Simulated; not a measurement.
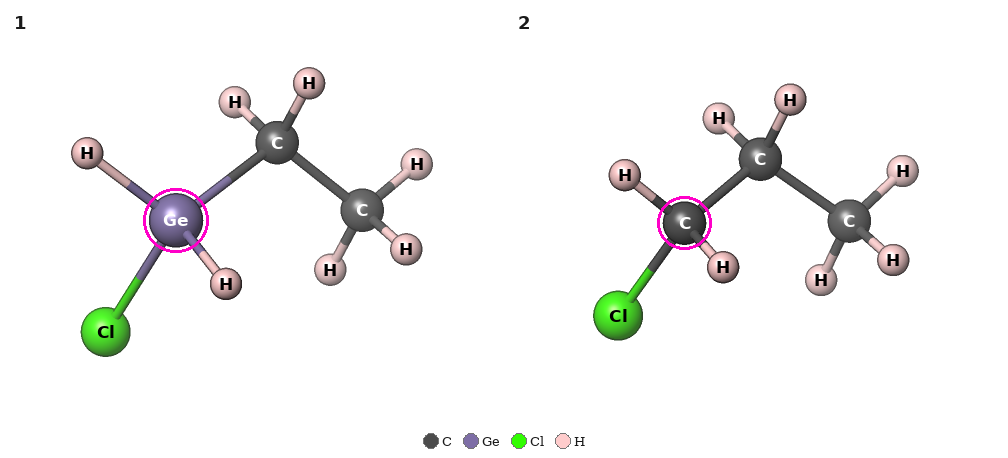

2 molecules with one skeleton, seen from the same side and at one scale; the atom that differs is circled. Each species is neutral and a spin singlet. Computed geometries: PBE0-D4/def2-TZVP optimisations, one conformation each. Properties computed with an electronic-structure code.

One atom differs, called X below: Ge in panel 1, C in panel 2. Their formulas are C2H7ClGe (`C[CH2][GeH2][Cl]`), C3H7Cl (`CCCCl`).

### In which is the length of X–Cl larger (PBE0-D4/def2-TZVP)?

In panel 1 (X = Ge).

### In which is the mean length of X–H larger (PBE0-D4/def2-TZVP)?

In panel 1 (X = Ge).

Give the values. With PBE0-D4/def2-TZVP: length of X–C (Å), length of X–Cl (Å), mean length of X–H (Å), angle C–X–Cl (°). With ωB97M-V/def2-TZVPP: dipole moment (D), HOMO energy (Kohn–Sham orbital) (eV), HOMO–LUMO gap (eV).

```json
{"quantity": "length of X–C (Å)", "1 (Ge)": "1.949", "2 (C)": "1.511", "2 − 1": "−0.438"}
{"quantity": "length of X–Cl (Å)", "1 (Ge)": "2.168", "2 (C)": "1.790", "2 − 1": "−0.378"}
{"quantity": "mean length of X–H (Å)", "1 (Ge)": "1.537", "2 (C)": "1.090", "2 − 1": "−0.447"}
{"quantity": "angle C–X–Cl (°)", "1 (Ge)": "107.3", "2 (C)": "112.2", "2 − 1": "+4.9"}
{"quantity": "dipole moment (D)", "1 (Ge)": "2.50", "2 (C)": "2.02", "2 − 1": "−0.48"}
{"quantity": "HOMO energy (Kohn–Sham orbital) (eV)", "1 (Ge)": "−10.46", "2 (C)": "−10.58", "2 − 1": "−0.12"}
{"quantity": "HOMO–LUMO gap (eV)", "1 (Ge)": "12.49", "2 (C)": "13.17", "2 − 1": "+0.68"}
```

Wall time of the runs with 11 atoms in the input: wB97M-V/def2-TZVPP single point (2 runs), 11 to 17 s each; PBE0-D4/def2-TZVP relaxation (2 runs), 18 to 25 s each. They ran on 2 to 4 threads of Arm Neoverse V1 (where recorded). Launch command of the longest: `dft run in.yaml --threads 2 --pin off --events-out ev --progress --plain --max-ram 4352MiB`. Each time covers all that its run computed. Some hosts were shared, so the times are rough. The program was a development build.
